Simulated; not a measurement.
## C$_{18}$HO: geometry relaxation (part 3 of 3)

Continued. System: C$_{18}$HO (slab, 20 atoms in the cell). Method: DFT PBE-D3(BJ), scalar-relativistic, plane waves, PAW, spin-polarised; cutoff 420 eV, 2×2×1 k-mesh, Fermi–Dirac smearing of 0.02 eV, collinear spins. The run did not end well. It belongs to a series of runs on one base structure; here: start relaxed.

Geometry of the input (Å; fractional positions):
```
7.3980  0.0000  0.0000
-3.6990  6.4069  0.0000
0.0000  0.0000  13.0000
C  0.0000  0.0000  0.0769
C  0.2222  0.1111  0.0769
C  0.0000  0.3333  0.0769
C  0.2222  0.4444  0.0769
C  -0.0000  0.6667  0.0769
C  0.2222  0.7778  0.0769
C  0.3333  0.0000  0.0769
C  0.5556  0.1111  0.0769
C  0.3333  0.3333  0.0769
C  0.5556  0.4444  0.0769
C  0.3333  0.6667  0.0769
C  0.5556  0.7778  0.0769
C  0.6667  0.0000  0.0769
C  0.8889  0.1111  0.0769
C  0.6667  0.3333  0.0769
C  0.8889  0.4444  0.0769
C  0.6667  0.6667  0.0769
C  0.8889  0.7778  0.0769
O  0.1239  0.2363  0.1223
H  0.0880  0.2444  0.1938
```

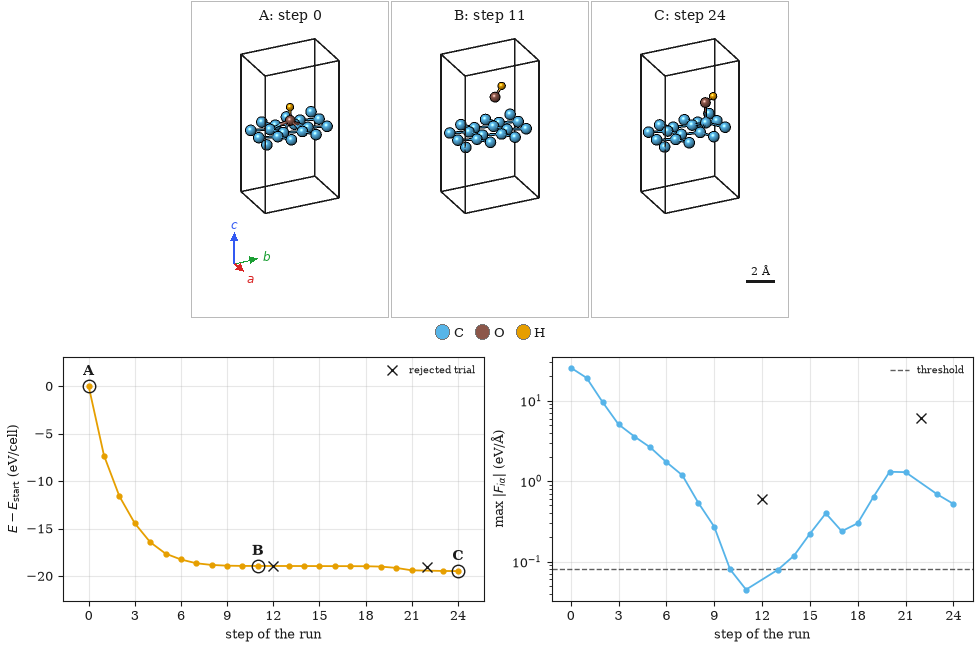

Frames of the relaxation (ball-and-stick view of the cell of the calculation, with the vacuum cut short (origin shifted), seen slightly off an axis) above the curves, on which the letters mark them (the first geometry is step 0 here and step 1 in the log).

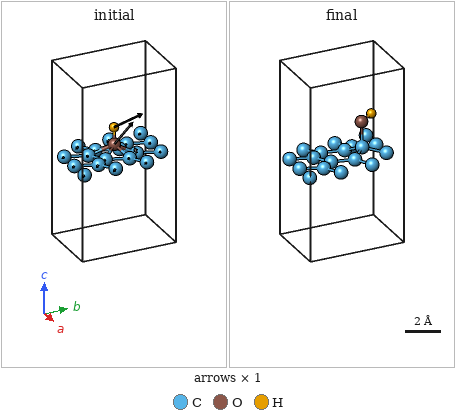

Before (left) and after (right) the relaxation, at one scale (ball-and-stick view of the cell of the calculation, with the vacuum cut short (origin shifted), seen slightly off an axis). The black arrows give the displacements, at true length. The relaxation stopped without meeting its thresholds, so the last structure isn't shown to be converged. H20 moves most: 1.92 Å. By element the largest moves are H 1.92 Å, O 1.70 Å, C 0.39 Å. The cell stays as it was. Distances before and after: C1–O19 1.625 → 3.430 Å, C2–O19 1.552 → 3.117 Å, C14–O19 1.618 → 3.160 Å, C9–O19 1.467 → 2.359 Å. Near contacts open: C14–O19 (1.62 → 3.16 Å), C1–O19 (1.63 → 3.43 Å), C2–O19 (1.55 → 3.12 Å), C3–O19 (1.54 → 2.41 Å). Among the angles that change: C11–C4–O19 156.1° → 107.9°, C9–C4–O19 61.2° → 103.4°, C3–C4–O19 64.4° → 106.6°. The energy falls by 19.483 eV per cell of the calculation in 24 geometry steps. The largest force component goes from 26 to 0.52 eV/Å. The line search rejected the trial steps at points 12, 22 (counted from 0) and went back. (Atoms are counted from 1 in the order of the input.)

```
Step failed. What follows is not a result of the run: it is the report of the last solve that finished, which converged after 10 SCF iterations.
Magnetization: 0.0000 μB (39.5000 up, 39.5000 down)
Absolute magnetization: 0.0000 μB (∫|ρ↑−ρ↓|, with the PAW one-centre terms)
Spin contamination: 0.0000 ħ² per cell (⟨S²⟩ above its minimum at these occupations)
Per-site moments (μB) at R_I (Å): [(-7.577946347427738e-8, 0.5856118152368921), (-9.82169665109112e-8, 0.5818452273911078), (2.74237445014061e-7, 0.5829075086876584), (-2.598945377132216e-7, 0.6170624632074636), (-1.8566826439634244e-7, 0.5857905023043827), (2.676551000372962e-7, 0.583435052002719), (2.70917119086881e-9, 0.586903122206061), (-8.358353780137968e-8, 0.5868190136458618), (2.832605983107517e-7, 0.5818452273911078), (-6.817371140589071e-8, 0.582393479765264), (-4.113023360838418e-7, 0.5832346798838469), (2.666081938467572e-7, 0.5832346798838469), (-1.6304919969385225e-8, 0.5872599561994746), (-6.82632925037336e-8, 0.5829075086876584), (1.1706562171622991e-7, 0.5868190136458618), (-5.7276511391149615e-8, 0.582924588660767), (-1.8388513637799544e-7, 0.585662814005313), (1.326306626113797e-7, 0.5856118152368921), (3.66219351435424e-7, 0.39564173552729065), (-1.0654455625205113e-7, 0.39564173552729065)]
Free energy (F): -5099.511441 eV
Harris-Foulkes:  -5099.511441 eV  (|F-HF|=2.30e-10)
Internal energy: -5099.511433 eV  (E = F + TS)
E sigma→0 (E₀):  -5099.511437 eV
Entropy (-TS):   -0.000009 eV (-0.000 meV/atom)
Fermi energy:    -1.581543 eV
--- Per-component energies (eV) ---
  E_band       = -829.826939
  E_kinetic    = 1821.501460
  E_local      = -19920.824071  (includes V_loc(G=0)·N_el)
  E_nonlocal   = 540.199262
  E_hartree    = 9030.174583
  E_xc         = -944.728431
  E_vxc        = -1172.740242  (∫ρ·V_xc dr)
  E_paw        = -1946.363670  (= ΣΔE_a)
  E_vpaw       = -158.313818  (= ΣTr[D̂ρ^β])
  E_aug_tail   = 0.001277  (compensation charges beyond the density's cutoff)
  E_ewald      = 6322.246975
  E_disp       = -1.718817  (pairwise vdW)
  E_smearing   = -0.000009  (= −TS)
  E_closure    = -0.000000  (closes the sum)
  Σ components = -5099.511441   (vs F -5099.511441, Δ=0.00e0)
--- Forces (eV/Å), atoms counted from 1 ---
  atom   1  C      0.02219100    -0.00024121    -0.00823988
  atom   2  C     -0.01782365    -0.04117714    -0.05175880
  atom   3  C      0.06721258     0.02211188    -0.01032988
  atom   4  C     -0.08318475    -0.04639219     0.06526199
  atom   5  C      0.02809398     0.02346627    -0.01287175
  atom   6  C     -0.02138928    -0.00407017     0.00786525
  atom   7  C      0.03492602     0.00747102     0.00825979
  atom   8  C     -0.01647937    -0.01547321    -0.00313426
  atom   9  C     -0.03142653     0.07079775     0.03554672
  atom  10  C     -0.01753004     0.01886350     0.01037687
  atom  11  C      0.03761405    -0.01853360     0.01435632
  atom  12  C     -0.01118580    -0.01542129     0.00934896
  atom  13  C     -0.01434205     0.01857632     0.03170244
  atom  14  C     -0.00654523    -0.00696313    -0.00212609
  atom  15  C      0.00936935    -0.01431070     0.02434798
  atom  16  C     -0.00903234     0.00031515     0.04276838
  atom  17  C      0.00931029     0.00013268    -0.01419841
  atom  18  C     -0.00329814    -0.00498241    -0.02884554
  atom  19  O      0.47415671    -0.51601662    -0.36907459
  atom  20  H     -0.45063617     0.52185361     0.25076318
  max |Σ_I F_I| component: 1.87e-5 eV/Å
End of that report.
Error: geometry relaxation did not converge after 25 steps: max|allowed force component| = 5.22e-1 eV/Å (threshold 8.0e-2). Raise `relax.max_steps` over both its present limit and 25, loosen `relax.f_tol`, or start from a geometry closer to equilibrium. Where this run's directory can be resumed (`checkpoint.write`), a resume goes on for up to `relax.max_steps` more
```

## Trajectory as extended XYZ (Å, eV, eV/Å), 5 of the 25 frames kept, from step=1 to step=25
```
20
Lattice="7.3980 0.0000 0.0000 -3.6990 6.4069 0.0000 0.0000 0.0000 13.0000" Properties=species:S:1:pos:R:3:forces:R:3 step=1 energy=-5080.02801
C     0.0000    0.0000    1.0000   -0.3424  -8.1946  -3.7913
C     1.2330    0.7119    1.0000    7.2796  -5.6106  -4.7437
C    -1.2330    2.1356    1.0000   -8.7658   3.5993  -5.7815
C     0.0000    2.8475    1.0000   -0.9051   8.0167  -5.9871
C    -2.4660    4.2712    1.0000    0.6890   0.4261   0.1540
C    -1.2330    4.9831    1.0000   -0.7472  -0.5972   0.3622
C     2.4660    0.0000    1.0000   -0.3593   0.0813  -0.1341
C     3.6990    0.7119    1.0000    0.1594   0.9238   0.1307
C     1.2330    2.1356    1.0000    7.8988   3.3850  -5.4989
C     2.4660    2.8475    1.0000    0.2685   0.1202   0.4507
C     0.0000    4.2712    1.0000    0.0005   0.6116   0.7444
C     1.2330    4.9831    1.0000    0.7598  -0.4288   0.2529
C     4.9320    0.0000    1.0000    0.2449   0.0959  -0.2459
C     6.1650    0.7119    1.0000   -7.1293  -4.5660  -4.1987
C     3.6990    2.1356    1.0000   -0.0121  -1.0364   0.3428
C     4.9320    2.8475    1.0000   -0.0831  -0.0761   0.0825
C     2.4660    4.2712    1.0000   -0.7685   0.4527   0.2464
C     3.6990    4.9831    1.0000   -0.0084   0.4123  -0.2900
O     0.0428    1.5140    1.5900    1.7194   2.6304  25.7589
H    -0.2527    1.5658    2.5200    0.1014  -0.2457   2.1448
20
Lattice="7.3980 0.0000 0.0000 -3.6990 6.4069 0.0000 0.0000 0.0000 13.0000" Properties=species:S:1:pos:R:3:forces:R:3 step=7 energy=-5098.28670
C     0.0039   -0.0300    0.8268    0.0727   0.5485  -0.1842
C     1.2538    0.6836    0.8028   -0.5954   0.3299  -0.2639
C    -1.2488    2.1153    0.8268    0.7133  -0.1650  -0.0671
C     0.0065    2.8311    0.8693    0.0739  -0.6411  -0.2326
C    -2.4585    4.2560    0.9341   -0.2991  -0.2243  -0.1278
C    -1.2355    4.9568    0.9415    0.2962   0.1820  -0.1289
C     2.4658   -0.0189    0.9012    0.4401  -0.1987  -0.0749
C     3.7012    0.6971    0.9270   -0.0296  -0.5398  -0.1688
C     1.2668    2.1199    0.7797   -0.9244  -0.3515   0.0139
C     2.4684    2.8236    0.8823    0.4628   0.1986  -0.1001
C     0.0032    4.2457    0.9313    0.0403   0.2054  -0.0937
C     1.2416    4.9555    0.9408   -0.3165   0.2059  -0.1623
C     4.9404   -0.0187    0.8993   -0.3018  -0.2098  -0.0541
C     6.1534    0.6803    0.8134    0.4865   0.1958  -0.0951
C     3.7021    2.1052    0.9210    0.0248   0.5141  -0.2079
C     4.9395    2.8217    0.8994   -0.3396   0.1944  -0.0272
C     2.4641    4.2560    0.9340    0.3637  -0.1901  -0.1712
C     3.7017    4.9694    0.9123    0.0195  -0.3682  -0.0738
O     0.1530    1.6363    2.7160   -0.0059   0.0941   1.7257
H    -0.4417    1.8421    3.4508   -0.1815   0.2198   0.4939
20
Lattice="7.3980 0.0000 0.0000 -3.6990 6.4069 0.0000 0.0000 0.0000 13.0000" Properties=species:S:1:pos:R:3:forces:R:3 step=13 energy=-5098.96784 accepted=F
C     0.0341   -0.0868    0.8263   -0.0088  -0.0345  -0.0018
C     1.2672    0.6245    0.8258    0.0275  -0.0007  -0.0097
C    -1.2001    2.0462    0.8641   -0.0221  -0.0094   0.0064
C     0.0359    2.7583    0.8753   -0.0091   0.0530   0.0052
C    -2.4306    4.1826    0.8289    0.0057  -0.0194   0.0032
C    -1.1983    4.8934    0.8306   -0.0063   0.0216   0.0038
C     2.4995   -0.0867    0.8234    0.0096  -0.0119   0.0110
C     3.7332    0.6234    0.8270   -0.0147   0.0156  -0.0069
C     1.2700    2.0473    0.8341    0.0347  -0.0167   0.0101
C     2.4990    2.7576    0.8229   -0.0059   0.0175   0.0078
C     0.0352    4.1835    0.8397    0.0045  -0.0403  -0.0028
C     1.2676    4.8934    0.8285   -0.0067   0.0388   0.0008
C     4.9682   -0.0872    0.8230    0.0058  -0.0258  -0.0011
C     6.1985    0.6217    0.8290   -0.0131   0.0022   0.0082
C     3.7343    2.0475    0.8248    0.0003  -0.0340  -0.0070
C     4.9666    2.7581    0.8320   -0.0051   0.0139   0.0072
C     2.5005    4.1839    0.8283    0.0261  -0.0246  -0.0085
C     3.7333    4.8956    0.8242   -0.0185   0.0180   0.0079
O    -0.2864    1.9849    3.2337   -0.2037   0.5972   0.5177
H    -0.5467    2.6866    3.8883    0.1999  -0.5603  -0.5515
20
Lattice="7.3980 0.0000 0.0000 -3.6990 6.4069 0.0000 0.0000 0.0000 13.0000" Properties=species:S:1:pos:R:3:forces:R:3 step=19 energy=-5098.99684
C     0.0361   -0.1293    0.8568    0.0214  -0.0411   0.0008
C     1.2700    0.5835    0.8541   -0.0122   0.0211  -0.0026
C    -1.2005    2.0028    0.9073   -0.0984  -0.0534  -0.1224
C     0.0387    2.7174    0.9500   -0.0458  -0.0355   0.2999
C    -2.4288    4.1402    0.8562   -0.0279   0.0285   0.0040
C    -1.1951    4.8519    0.8556    0.0066  -0.0108  -0.0030
C     2.5031   -0.1292    0.8468    0.0079   0.0009  -0.0075
C     3.7345    0.5808    0.8490   -0.0070  -0.0095   0.0022
C     1.2747    2.0044    0.8690    0.0994  -0.0357  -0.0875
C     2.5017    2.7159    0.8500   -0.0455   0.0115  -0.0082
C     0.0383    4.1440    0.8722    0.0217   0.0924  -0.0837
C     1.2695    4.8520    0.8532   -0.0200  -0.0328  -0.0019
C     4.9696   -0.1298    0.8467   -0.0151   0.0109   0.0039
C     6.1999    0.5798    0.8601   -0.0056   0.0586  -0.0206
C     3.7360    2.0044    0.8460    0.0057  -0.0132   0.0101
C     4.9671    2.7160    0.8591    0.0426  -0.0261  -0.0212
C     2.5043    4.1417    0.8554    0.0373   0.0145   0.0028
C     3.7352    4.8535    0.8519   -0.0075  -0.0026  -0.0041
O    -0.2355    2.3098    3.0997    0.0344   0.0199   0.0291
H    -0.6377    3.1179    3.4707    0.0082   0.0025   0.0099
20
Lattice="7.3980 0.0000 0.0000 -3.6990 6.4069 0.0000 0.0000 0.0000 13.0000" Properties=species:S:1:pos:R:3:forces:R:3 step=25 energy=-5099.51144
C     0.0112   -0.1650    0.8873    0.0222  -0.0002  -0.0082
C     1.2453    0.5567    0.8679   -0.0178  -0.0412  -0.0518
C    -1.2337    1.9670    0.9431    0.0672   0.0221  -0.0103
C     0.0151    2.6869    1.3561   -0.0832  -0.0464   0.0653
C    -2.4584    4.1109    0.8778    0.0281   0.0235  -0.0129
C    -1.2160    4.8187    0.8581   -0.0214  -0.0041   0.0079
C     2.4787   -0.1606    0.8056    0.0349   0.0075   0.0083
C     3.7111    0.5502    0.7935   -0.0165  -0.0155  -0.0031
C     1.2608    1.9650    0.9458   -0.0314   0.0708   0.0355
C     2.4736    2.6824    0.8577   -0.0175   0.0189   0.0104
C     0.0135    4.1247    0.9434    0.0376  -0.0185   0.0144
C     1.2420    4.8196    0.8593   -0.0112  -0.0154   0.0093
C     4.9444   -0.1609    0.8011   -0.0143   0.0186   0.0317
C     6.1771    0.5564    0.8608   -0.0065  -0.0070  -0.0021
C     3.7111    1.9728    0.7976    0.0094  -0.0143   0.0243
C     4.9490    2.6823    0.8506   -0.0090   0.0003   0.0428
C     2.4814    4.1113    0.8817    0.0093   0.0001  -0.0142
C     3.7104    4.8222    0.8794   -0.0033  -0.0050  -0.0288
O     0.0619    2.6377    2.8634    0.4742  -0.5160  -0.3691
H    -0.4975    3.3496    3.1798   -0.4506   0.5219   0.2508
```

## What the run reported

| quantity | value |
| --- | --- |
| outcome | not converged |
| hardware | 2 threads of Arm Neoverse V2, 24 GiB of memory available, shared host |
| wall time | 6.9 min (CPU time 14 min) |
| peak memory | 0.99 GiB |

The run did not converge: “geometry relaxation did not converge after 25 steps: max|allowed force component| = 5.22e-1 eV/Å (threshold 8.0e-2). Raise `relax.max_steps` over both its present limit and 25, loosen `relax.f_tol`, or start from a geometry closer to equilibrium …” Its last values aren't those of a finished run. The program warns: the magnetisation did not meet its threshold; a screening estimate came out negative during mixing; starting moments were lost or changed.
